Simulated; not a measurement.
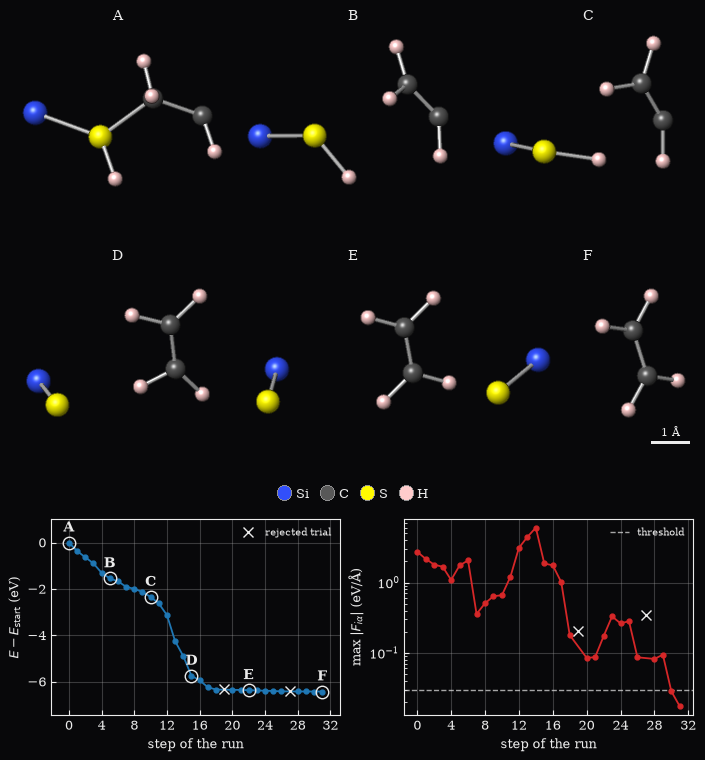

Frames of a relaxation of C2H4SSi, marked on the history of the run. The picture is a ball-and-stick view, seen at a tilt.



All numbers below come from RKS PBE-D4/def2-SVP.

The input:
```yaml
crystal:
  periodic: [false, false, false]
  atoms:
    - {symbol: Si, position_ang: [-0.308205, -2.478475, 2.842295]}
    - {symbol: C, position_ang: [-0.445687, 0.787017, -0.436949]}
    - {symbol: C, position_ang: [0.502773, 0.023193, 0.417194]}
    - {symbol: S, position_ang: [-0.062507, -1.658784, 0.859030]}
    - {symbol: H, position_ang: [-0.557867, 0.383778, -1.458032]}
    - {symbol: H, position_ang: [1.485081, -0.065062, -0.051965]}
    - {symbol: H, position_ang: [0.652774, 0.507116, 1.384268]}
    - {symbol: H, position_ang: [-0.116754, -2.134318, -0.395074]}
basis:
  gaussian: {orbitals: def2-SVP}
hamiltonian: {xc: pbe, dispersion: d4}
relax: {f_tol: 0.03, max_steps: 250}
```

Command:
```bash
dft run in.yaml --threads 2 --pin off --events-out ev --progress --plain --max-ram 4352MiB
```

**Describe the path.**

The largest move after the best rigid fit is that of S4, 1.99 Å. Largest moves by element: S 1.99 Å, H 1.19 Å, C 0.92 Å, Si 0.91 Å. Some distances before and after: S4–H8 1.342 → 3.572 Å, C3–S4 1.829 → 4.037 Å, C2–H8 2.940 → 1.102 Å, C2–S4 2.794 → 4.030 Å. New bonds form, among them: C2–H8 (2.94 → 1.10 Å). Bonds break, among them: C3–S4 (1.83 → 4.04 Å), S4–H8 (1.34 → 3.57 Å). Bond angles that change, for instance: C2–C3–H7 111.6° → 121.9°, H6–C3–H7 107.0° → 116.9°, C2–C3–H6 111.6° → 121.2°. After 29 accepted moves (31 points after the start) the energy has fallen by 6.426 eV. The largest force component goes from 2.7 to 0.017 eV/Å. The line search rejected the trial steps at points 19, 27 of the run, counted from 0. The run took 43 s on 2 threads of Arm Neoverse V1, with other jobs on the host. From step 0 to 5: Si1 moves most (0.70 Å), energy −1.546 eV. From step 5 to 10: H7 moves most (0.71 Å), energy −0.801 eV. From step 10 to 15: S4 moves most (0.58 Å), energy −3.403 eV. From step 15 to 22: S4 moves most (0.61 Å), energy −0.619 eV. From step 22 to 31: Si1 moves most (0.74 Å), energy −0.057 eV.
